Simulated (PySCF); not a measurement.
## What a change does: single-point calculation on C3HfN3

System: C3HfN3, charge +1.
Method of run A: RKS PBE0, Hf def2-SVP with ECP60, C def2-SVP, N def2-SVP; non-relativistic Hamiltonian with a scalar-relativistic core potential; density fitting (PySCF 2.14.0).

Text and figures count atoms from 1; the logs count them from 0 in places.

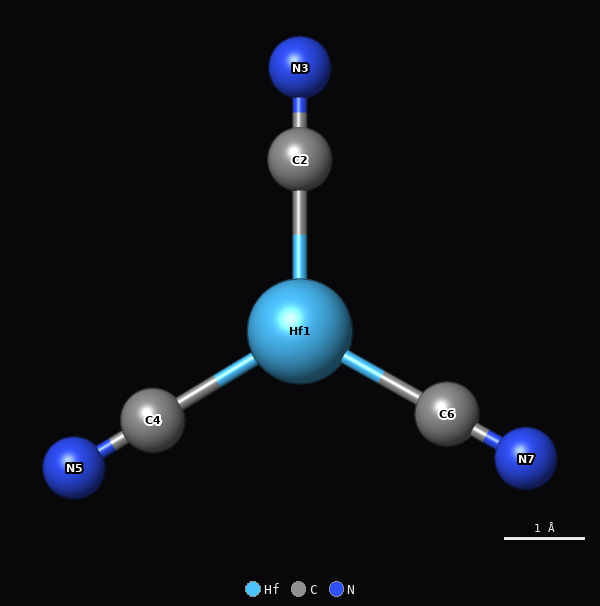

**Figure 1.** The input geometry (ball-and-stick view, seen at a tilt; atoms are numbered from 1 in the order of the input). Sticks mark near contacts. Bond lengths as drawn: C–Hf 2.19 Å and C–N 1.17 Å.

## Input file, run A
```python
mol = gto.M(atom='''
Hf     0.00000     0.00000     0.00000
C      2.18500     0.00000     0.00000
N      3.35500     0.00000     0.00000
C     -1.09250     1.89230     0.00000
N     -1.67750     2.90550     0.00000
C     -1.09250    -1.89230     0.00000
N     -1.67750    -2.90550     0.00000''',
    basis={'Hf': 'def2-SVP', 'C': 'def2-SVP', 'N': 'def2-SVP'},
    ecp={'Hf': 'def2-SVP'},
    charge=1, spin=0)
mf = dft.RKS(mol, xc='PBE0')
mf.grids.atom_grid = (50, 194)  # f atoms: at least (60, 302), unpruned
mf = mf.density_fit()  # Hf def2-universal-JKFIT, C def2-universal-JKFIT, N def2-universal-JKFIT
mf.conv_tol = 1e-08; mf.max_cycle = 55
mf.kernel(dm0)
```

The script is an equivalent of the set-up of the self-consistent field. The run itself was carried out by a driver, which started from the orbitals of the step before it where there was one and computed the further properties.

Launched with:
```bash
OMP_NUM_THREADS=2 python <driver script>
```

Hardware: 2 threads of Arm Neoverse V1, 24 GiB of memory available, shared host.

## Output (run A)
```
init E= -329.545438653211
  HOMO = -0.468879918147723  LUMO = -0.444650937536416  gap/eV = 0.65930
cycle= 1 E= -324.663353637656  delta_E= 4.88  |g|= 1.89  |ddm|= 3.91
  HOMO = -0.424768760677361  LUMO = -0.210281034085531  gap/eV = 5.83651
cycle= 2 E= -321.370943296989  delta_E= 3.29  |g|= 4.02  |ddm|=    4
  HOMO = -0.573621508196878  LUMO = -0.315699085671494  gap/eV = 7.01843
cycle= 3 E= -325.511242231221  delta_E= -4.14  |g|= 0.535  |ddm|= 2.72
  HOMO = -0.55016246041143  LUMO = -0.425733841435202  gap/eV = 3.38588
cycle= 4 E= -325.585161352874  delta_E= -0.0739  |g|= 0.307  |ddm|= 1.03
  HOMO = -0.567740801137141  LUMO = -0.39420564716234  gap/eV = 4.72213
cycle= 5 E= -325.616336419398  delta_E= -0.0312  |g|= 0.0324  |ddm|= 0.398
  HOMO = -0.565498033846727  LUMO = -0.393493630341755  gap/eV = 4.68048
cycle= 6 E= -325.616619332277  delta_E= -0.000283  |g|= 0.0061  |ddm|= 0.042
  HOMO = -0.565816506525432  LUMO = -0.394491021923305  gap/eV = 4.66200
cycle= 7 E= -325.616630151278  delta_E= -1.08e-05  |g|= 0.00173  |ddm|= 0.00776
  HOMO = -0.56565975670642  LUMO = -0.394503524864932  gap/eV = 4.65740
cycle= 8 E= -325.616630885995  delta_E= -7.35e-07  |g|= 0.000678  |ddm|= 0.00155
  HOMO = -0.565660246449431  LUMO = -0.39458992640629  gap/eV = 4.65506
cycle= 9 E= -325.616631013312  delta_E= -1.27e-07  |g|= 0.000163  |ddm|= 0.000655
  HOMO = -0.565659733587618  LUMO = -0.394593439187454  gap/eV = 4.65495
cycle= 10 E= -325.616631018261  delta_E= -4.95e-09  |g|= 7.62e-05  |ddm|= 0.00015
  HOMO = -0.565658642098253  LUMO = -0.394590778359367  gap/eV = 4.65499
Extra cycle  E= -325.616631010569  delta_E= 7.69e-09  |g|= 0.000198  |ddm|= 0.000182
converged SCF energy = -325.616631010569
```

For run B the input was changed thus:
```diff
-Hf     0.00000     0.00000     0.00000
-C      2.18500     0.00000     0.00000
-N      3.35500     0.00000     0.00000
-C     -1.09250     1.89230     0.00000
-N     -1.67750     2.90550     0.00000
-C     -1.09250    -1.89230     0.00000
-N     -1.67750    -2.90550     0.00000''',
+Hf     0.00000    -0.00000    -0.34569
+C      1.90933    -0.00002     0.56314
+N      2.99537    -0.00002     0.99816
+C     -0.95465     1.65354     0.56314
+N     -1.49766     2.59408     0.99816
+C     -0.95468    -1.65352     0.56314
+N     -1.49771    -2.59405     0.99816''',
```

Predict how the results change.

With the same method and basis, run B lies 8.5 kcal/mol lower. The HOMO goes from −15.39 to −15.24 eV. The LUMO goes from −10.74 to −10.04 eV. The SCF takes 12 iterations against 10.

## Output (run B)
```
init E= -329.574288864924
  HOMO = -0.470232023069013  LUMO = -0.421970882226752  gap/eV = 1.31325
cycle= 1 E= -324.427678749439  delta_E= 5.15  |g|= 2.13  |ddm|=    4
  HOMO = -0.386625589207234  LUMO = -0.208323470235571  gap/eV = 4.85185
cycle= 2 E= -320.641292073779  delta_E= 3.79  |g|= 4.33  |ddm|= 4.46
  HOMO = -0.574704862643551  LUMO = -0.300356842760048  gap/eV = 7.46539
cycle= 3 E= -325.482544389942  delta_E= -4.84  |g|= 0.635  |ddm|= 3.03
  HOMO = -0.538949930142052  LUMO = -0.401657134550861  gap/eV = 3.73593
cycle= 4 E= -325.579748636304  delta_E= -0.0972  |g|= 0.399  |ddm|= 1.28
  HOMO = -0.563112179405196  LUMO = -0.371671348125558  gap/eV = 5.20937
cycle= 5 E= -325.629510284594  delta_E= -0.0498  |g|= 0.0484  |ddm|= 0.504
  HOMO = -0.559497130829009  LUMO = -0.368251348219566  gap/eV = 5.20406
cycle= 6 E= -325.630117137577  delta_E= -0.000607  |g|= 0.00942  |ddm|= 0.0591
  HOMO = -0.559988328861859  LUMO = -0.368868818852657  gap/eV = 5.20063
cycle= 7 E= -325.63013757817  delta_E= -2.04e-05  |g|= 0.00312  |ddm|= 0.013
  HOMO = -0.559956584467544  LUMO = -0.369000828100911  gap/eV = 5.19617
cycle= 8 E= -325.630140044532  delta_E= -2.47e-06  |g|= 0.00124  |ddm|= 0.00306
  HOMO = -0.559923784306823  LUMO = -0.369031554923668  gap/eV = 5.19444
cycle= 9 E= -325.630140294784  delta_E= -2.5e-07  |g|= 0.000849  |ddm|= 0.00103
  HOMO = -0.559914140313287  LUMO = -0.369049249472761  gap/eV = 5.19370
cycle= 10 E= -325.63014046063  delta_E= -1.66e-07  |g|= 0.000223  |ddm|= 0.000585
  HOMO = -0.559917740659731  LUMO = -0.369064645026319  gap/eV = 5.19338
cycle= 11 E= -325.630140473435  delta_E= -1.28e-08  |g|= 1.63e-05  |ddm|= 0.000186
  HOMO = -0.559916473079861  LUMO = -0.369061937017633  gap/eV = 5.19342
cycle= 12 E= -325.630140473503  delta_E= -6.87e-11  |g|= 2.39e-06  |ddm|= 2.27e-05
  HOMO = -0.559916658052434  LUMO = -0.369061645793809  gap/eV = 5.19343
Extra cycle  E= -325.630140473501  delta_E= 2.27e-12  |g|= 3.32e-06  |ddm|= 7.18e-06
converged SCF energy = -325.630140473501
```

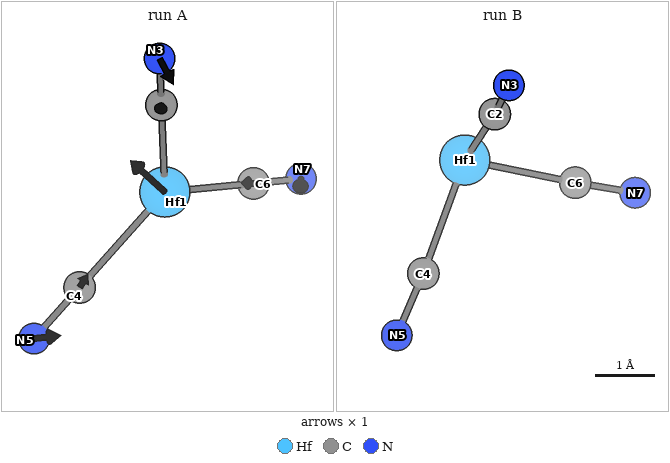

**Figure 2.** The two input geometries at one scale (ball-and-stick view, seen at a tilt). The black arrows on the first give the shifts of the atoms after the best rigid fit, at true length. The atom that moves furthest after the best rigid fit is Hf1 (0.97 Å). By element the largest moves are Hf 0.97 Å, N 0.52 Å, C 0.28 Å. Among the contacts that change: Hf1–C2 2.185 → 2.115 Å.

## The two runs side by side

| quantity | run A | run B |
| --- | --- | --- |
| outcome | converged | converged |
| total energy (hartree) | −325.616631 | −325.630140 |
| HOMO (eV) | −15.39 | −15.24 |
| LUMO (eV) | −10.74 | −10.04 |
| SCF iterations | 10 | 12 |
| basis functions | 116 | 116 |
| wall time (shared host) | 2.5 s | 2 s |
